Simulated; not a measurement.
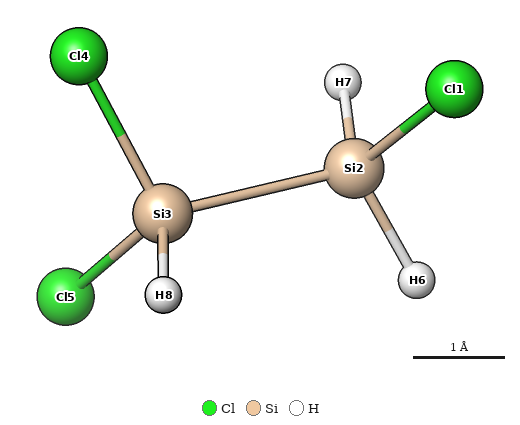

The input geometry of run 1 (ball-and-stick view, seen at a tilt; atoms are numbered from 1 in the order of the input).

## Si2H3Cl3: one change and its effect

System: Si2H3Cl3.
Method of run 1: RKS wB97M-V/def2-SVP.

The geometry comes from this level: PBE0-D4/def2-TZVP. Text and figures count atoms from 1; the logs count them from 0 in places.

### Input, run 1
```yaml
crystal:
  periodic: [false, false, false]
  atoms:
    - {symbol: Cl, position_ang: [-0.458726, 0.128409, 2.609592]}
    - {symbol: Si, position_ang: [-0.094290, 0.920778, 0.747297]}
    - {symbol: Si, position_ang: [0.244634, -0.847419, -0.744068]}
    - {symbol: Cl, position_ang: [-1.463117, -1.970546, -0.847971]}
    - {symbol: Cl, position_ang: [0.656667, -0.037564, -2.583772]}
    - {symbol: H, position_ang: [1.114063, 1.777978, 0.825061]}
    - {symbol: H, position_ang: [-1.266758, 1.723236, 0.324478]}
    - {symbol: H, position_ang: [1.359629, -1.751973, -0.386418]}
basis:
  gaussian: {orbitals: def2-SVP}
hamiltonian: {xc: {name: wB97M-V}}
output: {orbitals: {seedname: orbitals}}
```

Hardware: 4 CPU threads, shared host.

### Output (run 1)
```
Functional definition: wB97M-V
  parameter omega = 0.3/bohr
  parameter cx = 0.15
  parameter cx01 = 1.007
  parameter cx10 = 0.259
  parameter css00 = 0.443
  parameter css04 = -1.437
  parameter css10 = -4.535
  parameter css20 = -3.390
  parameter css43 = 4.278
  parameter cos00 = 1.000
  parameter cos10 = 1.358
  parameter cos20 = 2.924
  parameter cos21 = -8.812
  parameter cos60 = -1.390
  parameter cos61 = 9.142
  parameter b = 6.0
  parameter c = 0.01
  gx(w, u) = 1 - cx + cx01*u + cx10*w
  gss(w, u) = css00 + css04*u^4 + css10*w + css20*w^2 + css43*w^4*u^3
  gos(w, u) = cos00 + cos10*w + (cos20 + cos21*u)*w^2 + (cos60 + cos61*u)*w^6
  exchange = spin_sum(e_x_unif_sr(omega)*gx(b97_w, b97_u_x)) + cx*exact_x_sr(omega) + exact_x_lr(omega)
  correlation = spin_sum(e_c_pw_mod_same_spin*gss(b97_w, b97_u_same))
      + integral(e_c_pw_mod_opposite_spin*gos(b97_w_opposite, b97_u_opposite)) + vv10(b, c)
963 factors; integrals over basis functions are off by at most 1.1e-3 eV
303 factors; integrals over basis functions are off by at most 5.2e-6 eV
mean field evaluation 1: about -53355.2305 eV, gradient 1.9e1 eV
mean field evaluation 2: about -53355.7512 eV, gradient 1.4e1 eV
mean field evaluation 4: about -53356.2938 eV, gradient 2.2e-1 eV
mean field evaluation 8: about -53356.3292 eV, gradient 4.9e-3 eV
mean field -53356.32919268 eV, -1960.8089316119 hartree, gradient 2.3e-5 eV, S^2 0.000000; 0 other end points of the search recorded, 0 dependent functions left out
reference -53356.32922990 eV, -1960.8089329798 hartree; 41, 41 occupied and 64, 64 virtual orbitals, 963 factors
Total energy: -53356.32922990 eV, -1960.8089329798 hartree
```

Run 2 used a changed input.

### The two runs side by side

```tsv
quantity	run 1	run 2
outcome	converged	converged
total energy (hartree)	−1960.808933	−1961.549303
HOMO (eV)	−10.14	−10.30
LUMO (eV)	1.11	0.56
basis functions	105	440
wall time (shared host)	2.2 s	12 s
```

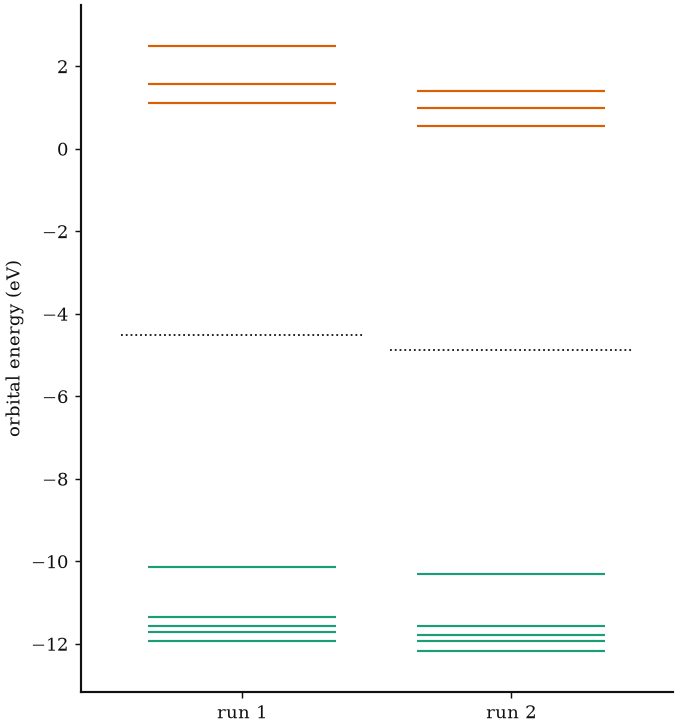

The five highest filled and three lowest empty orbital energies of the two runs; the dotted lines part filled from empty levels. The HOMO–LUMO gap is 11.25 eV in run 1 and 10.87 eV in run 2.

What was changed in the input?

The change (lines with − go, lines with + come):
```diff
-  gaussian: {orbitals: def2-SVP}
+  gaussian: {orbitals: "def2-QZVPP.json"}
```

The total energy of run 2 is 464.6 kcal/mol lower, which measures the change of settings and not a stability. The HOMO goes from −10.14 to −10.30 eV. The LUMO goes from 1.11 to 0.56 eV. The basis functions go from 105 to 440.

### Output (run 2)
```
Functional definition: wB97M-V
  parameter omega = 0.3/bohr
  parameter cx = 0.15
  parameter cx01 = 1.007
  parameter cx10 = 0.259
  parameter css00 = 0.443
  parameter css04 = -1.437
  parameter css10 = -4.535
  parameter css20 = -3.390
  parameter css43 = 4.278
  parameter cos00 = 1.000
  parameter cos10 = 1.358
  parameter cos20 = 2.924
  parameter cos21 = -8.812
  parameter cos60 = -1.390
  parameter cos61 = 9.142
  parameter b = 6.0
  parameter c = 0.01
  gx(w, u) = 1 - cx + cx01*u + cx10*w
  gss(w, u) = css00 + css04*u^4 + css10*w + css20*w^2 + css43*w^4*u^3
  gos(w, u) = cos00 + cos10*w + (cos20 + cos21*u)*w^2 + (cos60 + cos61*u)*w^6
  exchange = spin_sum(e_x_unif_sr(omega)*gx(b97_w, b97_u_x)) + cx*exact_x_sr(omega) + exact_x_lr(omega)
  correlation = spin_sum(e_c_pw_mod_same_spin*gss(b97_w, b97_u_same))
      + integral(e_c_pw_mod_opposite_spin*gos(b97_w_opposite, b97_u_opposite)) + vv10(b, c)
1954 factors; their error is unknown
332 factors; integrals over basis functions are off by at most 2.5e-5 eV
mean field evaluation 1: about -53375.5879 eV, gradient 1.7e1 eV
mean field evaluation 2: about -53376.1070 eV, gradient 1.3e1 eV
mean field evaluation 4: about -53376.4422 eV, gradient 5.6e-1 eV
mean field evaluation 8: about -53376.4756 eV, gradient 1.9e-1 eV
mean field evaluation 16: about -53376.4757 eV, gradient 1.5e-5 eV
mean field -53376.47566017 eV, -1961.5493006367 hartree, gradient 1.5e-5 eV, S^2 0.000000; 0 other end points of the search recorded, 0 dependent functions left out
reference -53376.47572206 eV, -1961.5493029110 hartree; 41, 41 occupied and 399, 399 virtual orbitals, 1954 factors
Total energy: -53376.47572206 eV, -1961.5493029110 hartree
```
